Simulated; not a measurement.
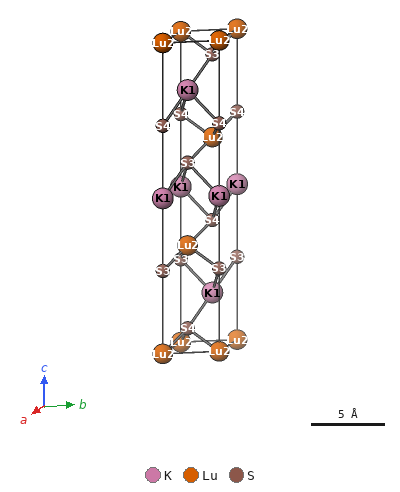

Figure 1. The structure as given in the input (ball-and-stick view of the cell 3 times as large as that of the calculation, set on its symmetry axes, seen slightly off an axis; atoms are numbered from 1 in the order of the input).

**Single-point calculation, with input and output: KLuS2**

- system: KLuS2 (R-3m, 4 atoms in the cell)
- method: DFT, PBE, plane waves, PAW, no spin polarisation

The structure was built on a prototype by a generator; it need not be a known phase. Some settings of this run were made unusual or wrong on purpose. Figures and captions count atoms from 1; the log counts them from 0 in places.

## The input
```yaml
crystal:
  lattice:
    - [1.975200115582, 1.140382318418, 7.285174290739]
    - [-1.975200115582, 1.140382318418, 7.285174290739]
    - [5.065094046982e-33, -2.280764636886, 7.285174290731]
  atoms:
    - { symbol: K, position: [0.5, 0.5, 0.5] }
    - { symbol: Lu, position: [1.0026825243e-19, 1.0026825243e-19, 1.002682524271e-19] }
    - { symbol: S, position: [0.26648241558, 0.26648241558, 0.26648241558] }
    - { symbol: S, position: [0.73351758442, 0.73351758442, 0.73351758442] }
basis:
  ecutwfc: 30
  ecutrho_ratio: 4
kpoints:
  mp_grid: { grid: [8, 8, 8] }
hamiltonian:
  xc: pbe
scf:
  occupations: { method: gaussian, width: 0.05 }
  max_iter: 100
output:
  forces: true
  stress: true
```

Machine: 4 threads of Arm Neoverse V1, 24 GiB of memory available, shared host.

Run as:
```bash
dft run input.yaml --threads 4 --pin off --max-ram 6144MiB --backend cpu --events-out ev --progress --plain --runs-dir out
```

## The program's output
```
Warning: basis.ecutwfc = 30 eV is below the records' recommended 420 eV, and the density's cutoff is lower with it unless basis.ecutrho_ratio is high enough to keep the records' density cutoff: compare with a run at a higher cutoff
Warning: basis.ecutrho_ratio = 4 (ecutrho = 120 eV) is below the records' recommended 1680 eV
basis.fft_grid_basis auto: the FFT boxes are laid along the combinations [[1, 0, -1], [0, 1, -1], [0, 0, 1]] of the cell's own vectors, 3.950, 3.950 and 7.634 Å long. The dense box has 12×12×15 points. Along the cell's own vectors, as sized, it would have 15×15×15, 1.56 times as many. Of the 12 symmetry operations that the crystal satisfies within crystal.symmetry.tolerance (time reversal apart; of a slab, those that keep its plane) the dense box along the cell's own vectors carries 12, and the one as laid loses 8 of those. basis.fft_grid_basis: typed keeps the cell's own vectors: state it where this run's energies or levels are differenced outside the engine with another run's, or held beside a run that keeps those vectors.
Engine: dft, aarch64-unknown-linux-gnu
Pseudopotentials: kind: paw
Pseudopotential: K, paw, valence charge 9, recommended cutoff 420 eV (normal), K.paw
Pseudopotential: Lu, paw, valence charge 25, recommended cutoff 420 eV (normal), Lu.paw
Pseudopotential: S, paw, valence charge 6, recommended cutoff 420 eV (normal), S.paw
Functional definition: PBE
  parameter kappa = 0.804
  parameter beta = 0.06672455060314922
  exchange = pbe_x(kappa = kappa, mu = beta*pi^2/3)
  correlation = pbe_c(beta = beta)
Crystal: 4 atoms, lattice volume = 98.458 Å³
Basis set: ecut = 30 eV, 37 PW (Γ), FFT grids on a1−a3, a2−a3, a3, exchange–correlation on 24×24×30 points (8 copies of the dense FFT grid, shifted against one another)
Bands: 27, of which v1, the nominal top of the filled ones, is band 23 counted from 1 (22 counted from 0)
Symmetry: 12 space group operations
Space group: R-3m (ITA 166), of the structure as read, at distance tolerance 4.6e-5 Å
k-points: 65 of 512
Non-local potential: K, projectors of the file, l = 0: 3, l = 1: 2, l = 2: 2
Non-local potential: Lu, projectors of the file, l = 0: 3, l = 1: 2, l = 2: 2, l = 3: 3
Non-local potential: S, projectors of the file, l = 0: 2, l = 1: 2, l = 2: 2
PAW form: soft (Blöchl's): semilocal exchange-correlation on the pseudo side does not see the compensation charge
PAW one-centre angular grid: K, 110 points (default); XC on 64 Gauss nodes
PAW one-centre angular grid: Lu, 590 points (default); XC on 64 Gauss nodes
PAW one-centre angular grid: S, 110 points (default); XC on 64 Gauss nodes
Initial density: superposition of atomic densities (neutral atoms: chi_scale 0, normalization atom), corrected by the library's trained network
Initial wavefunctions: pseudopotential atomic-orbital guess
Functional: x = pbe(κ = 0.804, μ = 0.2195149727645171), c = pbe(β = 0.06672455060314922)
SCF iter   1: F=—  HF=-17403.315411 eV  |F-HF|=—  |Δ(HF+E_count)|=         —  Δρ=1.72e0  dr2=3.58e3  ethr=1.77e-3  ⟨swp⟩=1.0  Hψ=4780  notcnv=0
automatic band count: the SCF goes on with 31 bands, as 27 were too few: the levels above may hold too much charge
preconditioner: auto → LDOS  [metal: Δε(μ)=0.016 eV  Ē_g=13.804 eV  σ=0.050 eV  W_gap=0.18  n_scr=28 (ndim 8)  ℏωp=25.4 eV  f_vac=0.314  D(μ)=3.12/eV (n_scr^D=28)  β→1.0]
SCF iter   2: F=—  HF=-14030.889123 eV  |F-HF|=—  |Δ(HF+E_count)|=    3.37e3  Δρ=3.20e-1  dr2=4.57e2  ethr=1.77e-3  ⟨swp⟩=1.2  Hψ=2528  notcnv=0  defer=9
SCF iter   3: F=—  HF=-13810.243299 eV  |F-HF|=—  |Δ(HF+E_count)|=    2.21e2  Δρ=1.02e-1  dr2=4.83e1  ethr=1.77e-3  ⟨swp⟩=1.2  Hψ=2544  notcnv=0  defer=5
SCF iter   4: F=—  HF=-13784.504613 eV  |F-HF|=—  |Δ(HF+E_count)|=    2.57e1  Δρ=3.45e-2  dr2=7.33e0  ethr=1.77e-3  ⟨swp⟩=1.1  Hψ=2484  notcnv=0  defer=5
SCF iter   5: F=—  HF=-13781.570713 eV  |F-HF|=—  |Δ(HF+E_count)|=    2.93e0  Δρ=1.65e-2  dr2=1.48e0  ethr=1.77e-3  ⟨swp⟩=1.1  Hψ=2433  notcnv=0  defer=10
SCF iter   6: F=—  HF=-13780.821350 eV  |F-HF|=—  |Δ(HF+E_count)|=   7.49e-1  Δρ=1.85e-3  dr2=1.50e-2  ethr=1.77e-3  ⟨swp⟩=1.5  Hψ=2579  notcnv=0  defer=8
SCF iter   7: F=—  HF=-13780.814675 eV  |F-HF|=—  |Δ(HF+E_count)|=   6.67e-3  Δρ=4.36e-4  dr2=1.46e-3  ethr=3.25e-5  ⟨swp⟩=1.4  Hψ=2326  notcnv=0  defer=9
SCF iter   8: F=—  HF=-13780.813981 eV  |F-HF|=—  |Δ(HF+E_count)|=   6.94e-4  Δρ=6.88e-5  dr2=2.14e-5  ethr=3.17e-6  ⟨swp⟩=2.0  Hψ=2127  notcnv=0  defer=9
SCF iter   9: F=—  HF=-13779.628034 eV  |F-HF|=—  |Δ(HF+E_count)|=    1.19e0  Δρ=1.30e-4  dr2=2.66e-5  ethr=4.65e-8  ⟨swp⟩=3.3  Hψ=3998  notcnv=0  defer=14
SCF iter  10: F=—  HF=-13779.628032 eV  |F-HF|=—  |Δ(HF+E_count)|=   2.45e-6  Δρ=8.81e-5  dr2=1.52e-5  ethr=4.65e-8  ⟨swp⟩=1.0  Hψ=1851  notcnv=0  defer=14
SCF iter  11: F=—  HF=-13779.628027 eV  |F-HF|=—  |Δ(HF+E_count)|=   4.79e-6  Δρ=2.83e-5  dr2=1.15e-6  ethr=3.31e-8  ⟨swp⟩=1.8  Hψ=1973  notcnv=0  defer=14
SCF iter  12: F=-13779.628027 eV  HF=-13779.628027 eV  |F-HF|=7.43e-9  |Δ(HF+E_count)|=   3.36e-7  Δρ=4.01e-6  dr2=2.10e-8  ethr=2.17e-10  ⟨swp⟩=3.0  Hψ=6262  notcnv=0
SCF 1 converged in 12 iterations: F = -13779.628027 eV  dr2 = 2.10e-8
  greatest PAW one-centre occupation: 0.934 electrons in one spin orbital (limit 2), on the K atom at site 0 (counted from 0), in its partial waves of l = 0
```

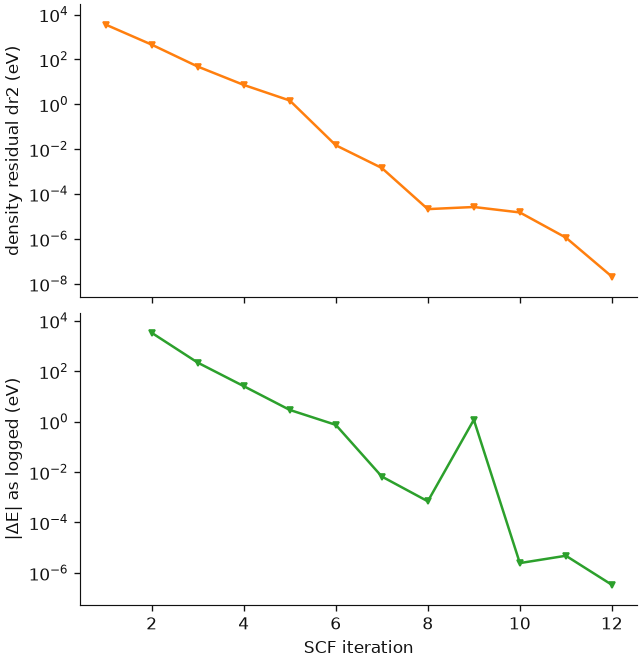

Figure 2. Convergence of the self-consistent field: density residual dr2 and size of the energy change against the SCF iteration. The residual falls almost steadily, with no more than small rises.

```
SCF converged after 12 iterations
Free energy (F): -13779.628027 eV
Harris-Foulkes:  -13779.628027 eV  (|F-HF|=7.43e-9)
Internal energy: -13779.626031 eV  (E = F + TS)
E sigma→0 (E₀):  -13779.627029 eV
Entropy (-TS):   -0.001996 eV (-0.499 meV/atom)
Fermi energy:    29.943778 eV
--- Per-component energies (eV) ---
  E_band       = -141.100159
  E_kinetic    = 782.592627
  E_local      = -1061.945855  (includes V_loc(G=0)·N_el)
  E_nonlocal   = 11.030406
  E_hartree    = 375.730473
  E_xc         = -572.391939
  E_vxc        = -642.582526  (∫ρ·V_xc dr)
  E_paw        = -9107.283964  (= ΣΔE_a)
  E_vpaw       = 10.385460  (= ΣTr[D̂ρ^β])
  E_aug_tail   = 7.956197  (compensation charges beyond the density's cutoff)
  E_ewald      = -4215.313976
  E_smearing   = -0.001996  (= −TS)
  E_closure    = 0.000000  (closes the sum)
  Σ components = -13779.628027   (vs F -13779.628027, Δ=0.00e0)
--- Forces (eV/Å), atoms counted from 1 ---
  atom   1  K      0.00000000     0.00000000     0.00000000
  atom   2  Lu    -0.00000000    -0.00000000     0.00000000
  atom   3  S     -0.00000000     0.00000000   -73.66413839
  atom   4  S      0.00000000    -0.00000000    73.66413839
  max |Σ_I F_I| component: 2.84e-14 eV/Å
--- Stress (GPa, compression-positive) ---
    -1837.068877      -0.000000      -0.000000
       -0.000000   -1837.068877       0.000000
       -0.000000       0.000000   -2047.469799
  P = ⅓ Tr σ = -1907.2025 GPa (-19072.025 kbar)
```

## Outcome

| quantity | value |
| --- | --- |
| outcome | converged |
| space group (tolerance 0.01 Å) | R-3m (166) |
| electrons treated | 46 |
| free energy | −13779.6280 eV |
| Fermi energy | 29.944 eV |
| pressure | −1907.20 GPa |
| largest force (length of the vector) | 73.664 eV/Å |
| wall time | 0.55 s (CPU time 1.6 s) |
| peak memory | 0.27 GiB |

This input holds a deliberate fault: a cutoff far too low (`basis.ecutwfc`). The plane-wave basis is far from complete, so energies, forces and above all the stress are wrong. The run converged all the same; its numbers are those of the faulty input and shouldn't be used. The program warns: the cutoff is below the recommended one.
